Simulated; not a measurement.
# Molecular dynamics, with input and output: AlNH$_{6}$O (part 1 of 5)

The run: molecular dynamics of AlNH$_{6}$O. Method and program: RKS PBE0/def2-SVP.

It belongs to a series of runs on one base structure; here: dynamics from the highest image of the converged band. Figures and captions count atoms from 1; the log counts them from 0 in places.

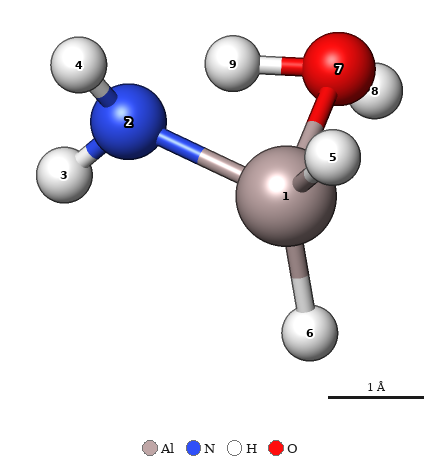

Fig. 1: The structure as given in the input (ball-and-stick view, seen at a tilt; atoms are numbered from 1 in the order of the input). Sticks mark near contacts.

**Input**
```yaml
crystal:
  periodic: [false, false, false]
  atoms:
    - { symbol: Al, position_ang: [-0.021973, 0.185276, 0.160929] }
    - { symbol: "N", position_ang: [-0.021628, 0.096222, 2.072892] }
    - { symbol: H, position_ang: [-0.774304, -0.395058, 2.551699] }
    - { symbol: H, position_ang: [0.839577, -0.09349, 2.582195] }
    - { symbol: H, position_ang: [1.403011, 0.006042, -0.518806] }
    - { symbol: H, position_ang: [-1.381311, -0.344971, -0.487715] }
    - { symbol: O, position_ang: [-0.285585, 2.03532, 0.683944] }
    - { symbol: H, position_ang: [-1.111272, 2.505591, 0.525244] }
    - { symbol: H, position_ang: [-0.272713, 1.481569, 1.649519] }
basis:
  gaussian: { orbitals: def2-SVP }
hamiltonian:
  xc: pbe0
md:
  timestep: 0.5
  n_steps: 200
  ensemble: nve
  temperature: 300.0
  initial_velocities: maxwell_boltzmann
  seed: 6774
```

Hardware: 1 thread of Arm Neoverse V2, 24 GiB of memory available, shared host.

Launch command:
```bash
dft run input.yaml --threads 1 --pin off --max-ram 2048MiB --backend cpu --events-out ev --progress --plain --runs-dir out
```

**Output**
```
Engine: dft, aarch64-unknown-linux-gnu
Functional definition: PBE0
  parameter a = 0.25
  parameter kappa = 0.804
  parameter beta = 0.06672455060314922
  exchange = (1 - a)*pbe_x(kappa = kappa, mu = beta*pi^2/3) + a*exact_x
  correlation = pbe_c(beta = beta)
799 factors; integrals over basis functions are off by at most 2.9e-4 eV
mean field evaluation 1: about -10214.1516 eV, gradient 6.0e1 eV
mean field evaluation 2: about -10207.2868 eV, gradient 8.1e1 eV
mean field evaluation 4: about -10220.9382 eV, gradient 1.4e0 eV
mean field evaluation 8: about -10220.9546 eV, gradient 1.2e-2 eV
mean field -10220.95461169 eV, -375.6131539677 hartree, gradient 1.3e-5 eV, S^2 0.000000; 0 other end points of the search recorded, 0 dependent functions left out
the calculation of the forces begins
reference -10220.95463979 eV, -375.6131550003 hartree; 17, 17 occupied and 59, 59 virtual orbitals, 799 factors
md step     0: t =     0.00 fs  T =   300.0 K  F+E_penalty+E_count = -10220.95461169 eV  E_kin = 0.271446 eV  conserved = -10220.68316569 eV  (23 SCF iters)
these checks for a lower state are left out or cut short: starts, cluster_reference, orbital_swaps, neighbouring_geometries, increment
799 factors; integrals over basis functions are off by at most 2.9e-4 eV
mean field evaluation 16: about -10220.9244 eV, gradient 5.0e-3 eV
mean field -10220.93667010 eV, -375.6124946264 hartree, gradient 4.9e-5 eV, S^2 0.000000; 0 other end points of the search recorded, 0 dependent functions left out
the calculation of the forces begins
reference -10220.93669828 eV, -375.6124956622 hartree; 17, 17 occupied and 59, 59 virtual orbitals, 799 factors
md step     1: t =     0.50 fs  T =   280.9 K  F+E_penalty+E_count = -10220.93667010 eV  E_kin = 0.254182 eV  conserved = -10220.68248787 eV  (24 SCF iters)
[... from here on the SCF iterations and repeated set-up lines of each step are left out, up to the last step ...]
md step     2: t =     1.00 fs  T =   233.1 K  F+E_penalty+E_count = -10220.89208863 eV  E_kin = 0.210885 eV  conserved = -10220.68120365 eV  (24 SCF iters)
md step     3: t =     1.50 fs  T =   177.3 K  F+E_penalty+E_count = -10220.84029550 eV  E_kin = 0.160401 eV  conserved = -10220.67989459 eV  (23 SCF iters)
md step     4: t =     2.00 fs  T =   135.1 K  F+E_penalty+E_count = -10220.80137046 eV  E_kin = 0.122255 eV  conserved = -10220.67911543 eV  (25 SCF iters)
md step     5: t =     2.50 fs  T =   119.7 K  F+E_penalty+E_count = -10220.78741970 eV  E_kin = 0.108291 eV  conserved = -10220.67912880 eV  (24 SCF iters)
md step     6: t =     3.00 fs  T =   131.1 K  F+E_penalty+E_count = -10220.79843377 eV  E_kin = 0.118649 eV  conserved = -10220.67978511 eV  (25 SCF iters)
md step     7: t =     3.50 fs  T =   158.8 K  F+E_penalty+E_count = -10220.82437104 eV  E_kin = 0.143679 eV  conserved = -10220.68069172 eV  (24 SCF iters)
md step     8: t =     4.00 fs  T =   187.4 K  F+E_penalty+E_count = -10220.85106289 eV  E_kin = 0.169567 eV  conserved = -10220.68149590 eV  (24 SCF iters)
md step     9: t =     4.50 fs  T =   203.2 K  F+E_penalty+E_count = -10220.86584291 eV  E_kin = 0.183839 eV  conserved = -10220.68200369 eV  (24 SCF iters)
md step    10: t =     5.00 fs  T =   197.7 K  F+E_penalty+E_count = -10220.86097615 eV  E_kin = 0.178879 eV  conserved = -10220.68209686 eV  (24 SCF iters)
md step    11: t =     5.50 fs  T =   170.3 K  F+E_penalty+E_count = -10220.83577879 eV  E_kin = 0.154131 eV  conserved = -10220.68164827 eV  (24 SCF iters)
md step    12: t =     6.00 fs  T =   130.1 K  F+E_penalty+E_count = -10220.79838900 eV  E_kin = 0.117753 eV  conserved = -10220.68063566 eV  (24 SCF iters)
md step    13: t =     6.50 fs  T =    95.0 K  F+E_penalty+E_count = -10220.76541280 eV  E_kin = 0.085989 eV  conserved = -10220.67942357 eV  (25 SCF iters)
md step    14: t =     7.00 fs  T =    85.0 K  F+E_penalty+E_count = -10220.75573471 eV  E_kin = 0.076941 eV  conserved = -10220.67879373 eV  (25 SCF iters)
md step    15: t =     7.50 fs  T =   109.9 K  F+E_penalty+E_count = -10220.77875699 eV  E_kin = 0.099397 eV  conserved = -10220.67936020 eV  (25 SCF iters)
md step    16: t =     8.00 fs  T =   160.0 K  F+E_penalty+E_count = -10220.82567773 eV  E_kin = 0.144803 eV  conserved = -10220.68087449 eV  (25 SCF iters)
md step    17: t =     8.50 fs  T =   211.1 K  F+E_penalty+E_count = -10220.87333085 eV  E_kin = 0.190967 eV  conserved = -10220.68236423 eV  (24 SCF iters)
md step    18: t =     9.00 fs  T =   238.3 K  F+E_penalty+E_count = -10220.89855350 eV  E_kin = 0.215585 eV  conserved = -10220.68296829 eV  (24 SCF iters)
md step    19: t =     9.50 fs  T =   230.8 K  F+E_penalty+E_count = -10220.89128458 eV  E_kin = 0.208788 eV  conserved = -10220.68249697 eV  (23 SCF iters)
md step    20: t =    10.00 fs  T =   195.1 K  F+E_penalty+E_count = -10220.85789582 eV  E_kin = 0.176528 eV  conserved = -10220.68136746 eV  (23 SCF iters)
md step    21: t =    10.50 fs  T =   149.2 K  F+E_penalty+E_count = -10220.81518562 eV  E_kin = 0.134960 eV  conserved = -10220.68022519 eV  (23 SCF iters)
md step    22: t =    11.00 fs  T =   111.7 K  F+E_penalty+E_count = -10220.78059167 eV  E_kin = 0.101030 eV  conserved = -10220.67956137 eV  (25 SCF iters)
md step    23: t =    11.50 fs  T =    93.9 K  F+E_penalty+E_count = -10220.76451599 eV  E_kin = 0.085005 eV  conserved = -10220.67951082 eV  (24 SCF iters)
md step    24: t =    12.00 fs  T =    97.3 K  F+E_penalty+E_count = -10220.76796212 eV  E_kin = 0.088057 eV  conserved = -10220.67990513 eV  (24 SCF iters)
md step    25: t =    12.50 fs  T =   115.4 K  F+E_penalty+E_count = -10220.78485731 eV  E_kin = 0.104377 eV  conserved = -10220.68048052 eV  (25 SCF iters)
md step    26: t =    13.00 fs  T =   138.2 K  F+E_penalty+E_count = -10220.80606543 eV  E_kin = 0.125017 eV  conserved = -10220.68104862 eV  (24 SCF iters)
md step    27: t =    13.50 fs  T =   155.8 K  F+E_penalty+E_count = -10220.82250370 eV  E_kin = 0.140982 eV  conserved = -10220.68152143 eV  (24 SCF iters)
md step    28: t =    14.00 fs  T =   160.3 K  F+E_penalty+E_count = -10220.82686791 eV  E_kin = 0.145053 eV  conserved = -10220.68181498 eV  (24 SCF iters)
md step    29: t =    14.50 fs  T =   147.5 K  F+E_penalty+E_count = -10220.81522783 eV  E_kin = 0.133470 eV  conserved = -10220.68175809 eV  (24 SCF iters)
md step    30: t =    15.00 fs  T =   119.9 K  F+E_penalty+E_count = -10220.78961472 eV  E_kin = 0.108445 eV  conserved = -10220.68116924 eV  (24 SCF iters)
md step    31: t =    15.50 fs  T =    88.5 K  F+E_penalty+E_count = -10220.76026925 eV  E_kin = 0.080119 eV  conserved = -10220.68015063 eV  (25 SCF iters)
md step    32: t =    16.00 fs  T =    70.8 K  F+E_penalty+E_count = -10220.74336464 eV  E_kin = 0.064051 eV  conserved = -10220.67931341 eV  (25 SCF iters)
md step    33: t =    16.50 fs  T =    79.8 K  F+E_penalty+E_count = -10220.75158861 eV  E_kin = 0.072173 eV  conserved = -10220.67941529 eV  (25 SCF iters)
md step    34: t =    17.00 fs  T =   113.5 K  F+E_penalty+E_count = -10220.78327669 eV  E_kin = 0.102736 eV  conserved = -10220.68054072 eV  (25 SCF iters)
md step    35: t =    17.50 fs  T =   154.3 K  F+E_penalty+E_count = -10220.82145864 eV  E_kin = 0.139578 eV  conserved = -10220.68188050 eV  (25 SCF iters)
md step    36: t =    18.00 fs  T =   180.3 K  F+E_penalty+E_count = -10220.84562439 eV  E_kin = 0.163108 eV  conserved = -10220.68251685 eV  (24 SCF iters)
md step    37: t =    18.50 fs  T =   180.3 K  F+E_penalty+E_count = -10220.84530699 eV  E_kin = 0.163104 eV  conserved = -10220.68220326 eV  (23 SCF iters)
md step    38: t =    19.00 fs  T =   157.9 K  F+E_penalty+E_count = -10220.82425248 eV  E_kin = 0.142911 eV  conserved = -10220.68134164 eV  (24 SCF iters)
md step    39: t =    19.50 fs  T =   126.5 K  F+E_penalty+E_count = -10220.79491249 eV  E_kin = 0.114431 eV  conserved = -10220.68048174 eV  (24 SCF iters)
md step    40: t =    20.00 fs  T =    99.8 K  F+E_penalty+E_count = -10220.77022312 eV  E_kin = 0.090264 eV  conserved = -10220.67995926 eV  (25 SCF iters)
md step    41: t =    20.50 fs  T =    86.6 K  F+E_penalty+E_count = -10220.75823469 eV  E_kin = 0.078392 eV  conserved = -10220.67984251 eV  (25 SCF iters)
md step    42: t =    21.00 fs  T =    89.2 K  F+E_penalty+E_count = -10220.76077876 eV  E_kin = 0.080750 eV  conserved = -10220.68002904 eV  (25 SCF iters)
md step    43: t =    21.50 fs  T =   104.5 K  F+E_penalty+E_count = -10220.77487819 eV  E_kin = 0.094514 eV  conserved = -10220.68036401 eV  (24 SCF iters)
md step    44: t =    22.00 fs  T =   126.4 K  F+E_penalty+E_count = -10220.79508130 eV  E_kin = 0.114342 eV  conserved = -10220.68073962 eV  (25 SCF iters)
md step    45: t =    22.50 fs  T =   148.2 K  F+E_penalty+E_count = -10220.81521935 eV  E_kin = 0.134099 eV  conserved = -10220.68112079 eV  (24 SCF iters)
md step    46: t =    23.00 fs  T =   163.3 K  F+E_penalty+E_count = -10220.82918878 eV  E_kin = 0.147713 eV  conserved = -10220.68147599 eV  (23 SCF iters)
md step    47: t =    23.50 fs  T =   165.8 K  F+E_penalty+E_count = -10220.83171171 eV  E_kin = 0.150030 eV  conserved = -10220.68168159 eV  (24 SCF iters)
md step    48: t =    24.00 fs  T =   153.4 K  F+E_penalty+E_count = -10220.82033962 eV  E_kin = 0.138812 eV  conserved = -10220.68152752 eV  (24 SCF iters)
md step    49: t =    24.50 fs  T =   129.9 K  F+E_penalty+E_count = -10220.79843738 eV  E_kin = 0.117530 eV  conserved = -10220.68090747 eV  (24 SCF iters)
md step    50: t =    25.00 fs  T =   106.3 K  F+E_penalty+E_count = -10220.77629347 eV  E_kin = 0.096213 eV  conserved = -10220.68008023 eV  (25 SCF iters)
md step    51: t =    25.50 fs  T =    96.4 K  F+E_penalty+E_count = -10220.76684846 eV  E_kin = 0.087217 eV  conserved = -10220.67963122 eV  (25 SCF iters)
md step    52: t =    26.00 fs  T =   107.3 K  F+E_penalty+E_count = -10220.77703953 eV  E_kin = 0.097083 eV  conserved = -10220.67995675 eV  (25 SCF iters)
md step    53: t =    26.50 fs  T =   134.0 K  F+E_penalty+E_count = -10220.80210631 eV  E_kin = 0.121273 eV  conserved = -10220.68083310 eV  (25 SCF iters)
md step    54: t =    27.00 fs  T =   162.5 K  F+E_penalty+E_count = -10220.82874525 eV  E_kin = 0.147075 eV  conserved = -10220.68167037 eV  (24 SCF iters)
md step    55: t =    27.50 fs  T =   178.7 K  F+E_penalty+E_count = -10220.84372758 eV  E_kin = 0.161673 eV  conserved = -10220.68205429 eV  (23 SCF iters)
md step    56: t =    28.00 fs  T =   175.2 K  F+E_penalty+E_count = -10220.84042753 eV  E_kin = 0.158524 eV  conserved = -10220.68190381 eV  (23 SCF iters)
md step    57: t =    28.50 fs  T =   153.8 K  F+E_penalty+E_count = -10220.82050524 eV  E_kin = 0.139168 eV  conserved = -10220.68133769 eV  (23 SCF iters)
md step    58: t =    29.00 fs  T =   123.4 K  F+E_penalty+E_count = -10220.79222749 eV  E_kin = 0.111632 eV  conserved = -10220.68059533 eV  (24 SCF iters)
md step    59: t =    29.50 fs  T =    95.9 K  F+E_penalty+E_count = -10220.76674487 eV  E_kin = 0.086770 eV  conserved = -10220.67997473 eV  (25 SCF iters)
md step    60: t =    30.00 fs  T =    81.6 K  F+E_penalty+E_count = -10220.75349762 eV  E_kin = 0.073807 eV  conserved = -10220.67969105 eV  (25 SCF iters)
md step    61: t =    30.50 fs  T =    85.2 K  F+E_penalty+E_count = -10220.75686126 eV  E_kin = 0.077085 eV  conserved = -10220.67977631 eV  (25 SCF iters)
md step    62: t =    31.00 fs  T =   105.4 K  F+E_penalty+E_count = -10220.77548135 eV  E_kin = 0.095344 eV  conserved = -10220.68013743 eV  (25 SCF iters)
md step    63: t =    31.50 fs  T =   135.8 K  F+E_penalty+E_count = -10220.80357193 eV  E_kin = 0.122898 eV  conserved = -10220.68067402 eV  (24 SCF iters)
md step    64: t =    32.00 fs  T =   167.2 K  F+E_penalty+E_count = -10220.83256217 eV  E_kin = 0.151259 eV  conserved = -10220.68130357 eV  (24 SCF iters)
md step    65: t =    32.50 fs  T =   188.8 K  F+E_penalty+E_count = -10220.85268075 eV  E_kin = 0.170799 eV  conserved = -10220.68188159 eV  (24 SCF iters)
md step    66: t =    33.00 fs  T =   191.6 K  F+E_penalty+E_count = -10220.85549277 eV  E_kin = 0.173357 eV  conserved = -10220.68213601 eV  (24 SCF iters)
md step    67: t =    33.50 fs  T =   172.8 K  F+E_penalty+E_count = -10220.83811321 eV  E_kin = 0.156346 eV  conserved = -10220.68176742 eV  (24 SCF iters)
md step    68: t =    34.00 fs  T =   139.9 K  F+E_penalty+E_count = -10220.80738220 eV  E_kin = 0.126625 eV  conserved = -10220.68075728 eV  (23 SCF iters)
md step    69: t =    34.50 fs  T =   110.4 K  F+E_penalty+E_count = -10220.77950039 eV  E_kin = 0.099868 eV  conserved = -10220.67963279 eV  (25 SCF iters)
md step    70: t =    35.00 fs  T =   102.3 K  F+E_penalty+E_count = -10220.77174782 eV  E_kin = 0.092524 eV  conserved = -10220.67922412 eV  (25 SCF iters)
md step    71: t =    35.50 fs  T =   121.9 K  F+E_penalty+E_count = -10220.79025514 eV  E_kin = 0.110324 eV  conserved = -10220.67993078 eV  (25 SCF iters)
md step    72: t =    36.00 fs  T =   158.0 K  F+E_penalty+E_count = -10220.82426525 eV  E_kin = 0.142963 eV  conserved = -10220.68130256 eV  (24 SCF iters)
md step    73: t =    36.50 fs  T =   188.2 K  F+E_penalty+E_count = -10220.85276502 eV  E_kin = 0.170330 eV  conserved = -10220.68243465 eV  (24 SCF iters)
md step    74: t =    37.00 fs  T =   193.8 K  F+E_penalty+E_count = -10220.85801318 eV  E_kin = 0.175348 eV  conserved = -10220.68266472 eV  (24 SCF iters)
md step    75: t =    37.50 fs  T =   170.0 K  F+E_penalty+E_count = -10220.83578242 eV  E_kin = 0.153846 eV  conserved = -10220.68193651 eV  (24 SCF iters)
md step    76: t =    38.00 fs  T =   128.0 K  F+E_penalty+E_count = -10220.79654054 eV  E_kin = 0.115814 eV  conserved = -10220.68072633 eV  (23 SCF iters)
md step    77: t =    38.50 fs  T =    87.0 K  F+E_penalty+E_count = -10220.75842246 eV  E_kin = 0.078732 eV  conserved = -10220.67969023 eV  (25 SCF iters)
md step    78: t =    39.00 fs  T =    64.1 K  F+E_penalty+E_count = -10220.73729097 eV  E_kin = 0.058034 eV  conserved = -10220.67925744 eV  (23 SCF iters)
md step    79: t =    39.50 fs  T =    66.9 K  F+E_penalty+E_count = -10220.74000348 eV  E_kin = 0.060554 eV  conserved = -10220.67944940 eV  (25 SCF iters)
md step    80: t =    40.00 fs  T =    92.5 K  F+E_penalty+E_count = -10220.76370570 eV  E_kin = 0.083679 eV  conserved = -10220.68002646 eV  (25 SCF iters)
md step    81: t =    40.50 fs  T =   131.0 K  F+E_penalty+E_count = -10220.79923257 eV  E_kin = 0.118488 eV  conserved = -10220.68074481 eV  (24 SCF iters)
md step    82: t =    41.00 fs  T =   169.7 K  F+E_penalty+E_count = -10220.83496451 eV  E_kin = 0.153511 eV  conserved = -10220.68145397 eV  (24 SCF iters)
md step    83: t =    41.50 fs  T =   196.2 K  F+E_penalty+E_count = -10220.85956488 eV  E_kin = 0.177554 eV  conserved = -10220.68201137 eV  (24 SCF iters)
md step    84: t =    42.00 fs  T =   201.6 K  F+E_penalty+E_count = -10220.86459218 eV  E_kin = 0.182407 eV  conserved = -10220.68218484 eV  (24 SCF iters)
md step    85: t =    42.50 fs  T =   183.9 K  F+E_penalty+E_count = -10220.84815352 eV  E_kin = 0.166429 eV  conserved = -10220.68172456 eV  (24 SCF iters)
md step    86: t =    43.00 fs  T =   152.2 K  F+E_penalty+E_count = -10220.81833644 eV  E_kin = 0.137691 eV  conserved = -10220.68064558 eV  (24 SCF iters)
md step    87: t =    43.50 fs  T =   124.7 K  F+E_penalty+E_count = -10220.79231282 eV  E_kin = 0.112827 eV  conserved = -10220.67948567 eV  (25 SCF iters)
md step    88: t =    44.00 fs  T =   120.2 K  F+E_penalty+E_count = -10220.78783170 eV  E_kin = 0.108739 eV  conserved = -10220.67909243 eV  (25 SCF iters)
md step    89: t =    44.50 fs  T =   144.6 K  F+E_penalty+E_count = -10220.81070567 eV  E_kin = 0.130813 eV  conserved = -10220.67989275 eV  (25 SCF iters)
md step    90: t =    45.00 fs  T =   185.0 K  F+E_penalty+E_count = -10220.84876129 eV  E_kin = 0.167356 eV  conserved = -10220.68140570 eV  (23 SCF iters)
md step    91: t =    45.50 fs  T =   217.0 K  F+E_penalty+E_count = -10220.87897717 eV  E_kin = 0.196345 eV  conserved = -10220.68263192 eV  (24 SCF iters)
md step    92: t =    46.00 fs  T =   220.5 K  F+E_penalty+E_count = -10220.88233610 eV  E_kin = 0.199484 eV  conserved = -10220.68285183 eV  (24 SCF iters)
md step    93: t =    46.50 fs  T =   191.0 K  F+E_penalty+E_count = -10220.85488862 eV  E_kin = 0.172858 eV  conserved = -10220.68203069 eV  (24 SCF iters)
md step    94: t =    47.00 fs  T =   141.4 K  F+E_penalty+E_count = -10220.80866411 eV  E_kin = 0.127974 eV  conserved = -10220.68069025 eV  (24 SCF iters)
md step    95: t =    47.50 fs  T =    93.3 K  F+E_penalty+E_count = -10220.76393502 eV  E_kin = 0.084404 eV  conserved = -10220.67953112 eV  (24 SCF iters)
md step    96: t =    48.00 fs  T =    65.8 K  F+E_penalty+E_count = -10220.73853722 eV  E_kin = 0.059502 eV  conserved = -10220.67903569 eV  (25 SCF iters)
md step    97: t =    48.50 fs  T =    67.5 K  F+E_penalty+E_count = -10220.74032351 eV  E_kin = 0.061061 eV  conserved = -10220.67926267 eV  (24 SCF iters)
md step    98: t =    49.00 fs  T =    95.0 K  F+E_penalty+E_count = -10220.76593067 eV  E_kin = 0.085980 eV  conserved = -10220.67995114 eV  (25 SCF iters)
md step    99: t =    49.50 fs  T =   136.7 K  F+E_penalty+E_count = -10220.80451147 eV  E_kin = 0.123728 eV  conserved = -10220.68078358 eV  (24 SCF iters)
md step   100: t =    50.00 fs  T =   178.1 K  F+E_penalty+E_count = -10220.84268747 eV  E_kin = 0.161151 eV  conserved = -10220.68153651 eV  (24 SCF iters)
md step   101: t =    50.50 fs  T =   205.9 K  F+E_penalty+E_count = -10220.86837846 eV  E_kin = 0.186332 eV  conserved = -10220.68204616 eV  (24 SCF iters)
md step   102: t =    51.00 fs  T =   211.7 K  F+E_penalty+E_count = -10220.87372351 eV  E_kin = 0.191590 eV  conserved = -10220.68213379 eV  (24 SCF iters)
md step   103: t =    51.50 fs  T =   194.8 K  F+E_penalty+E_count = -10220.85794270 eV  E_kin = 0.176295 eV  conserved = -10220.68164735 eV  (24 SCF iters)
md step   104: t =    52.00 fs  T =   164.4 K  F+E_penalty+E_count = -10220.82936809 eV  E_kin = 0.148717 eV  conserved = -10220.68065069 eV  (24 SCF iters)
md step   105: t =    52.50 fs  T =   137.4 K  F+E_penalty+E_count = -10220.80393548 eV  E_kin = 0.124346 eV  conserved = -10220.67958965 eV  (25 SCF iters)
md step   106: t =    53.00 fs  T =   131.4 K  F+E_penalty+E_count = -10220.79803319 eV  E_kin = 0.118878 eV  conserved = -10220.67915561 eV  (25 SCF iters)
md step   107: t =    53.50 fs  T =   152.9 K  F+E_penalty+E_count = -10220.81813949 eV  E_kin = 0.138369 eV  conserved = -10220.67977020 eV  (24 SCF iters)
md step   108: t =    54.00 fs  T =   191.9 K  F+E_penalty+E_count = -10220.85481401 eV  E_kin = 0.173677 eV  conserved = -10220.68113709 eV  (24 SCF iters)
md step   109: t =    54.50 fs  T =   226.4 K  F+E_penalty+E_count = -10220.88726238 eV  E_kin = 0.204849 eV  conserved = -10220.68241356 eV  (23 SCF iters)
md step   110: t =    55.00 fs  T =   235.5 K  F+E_penalty+E_count = -10220.89593405 eV  E_kin = 0.213087 eV  conserved = -10220.68284662 eV  (24 SCF iters)
md step   111: t =    55.50 fs  T =   211.9 K  F+E_penalty+E_count = -10220.87398495 eV  E_kin = 0.191753 eV  conserved = -10220.68223170 eV  (24 SCF iters)
```

The PBE0/def2-SVP dynamics run behind this (9 atoms in its input) took 6.3 min on one thread of Arm Neoverse V2. The machine was shared, and the program was a development build.
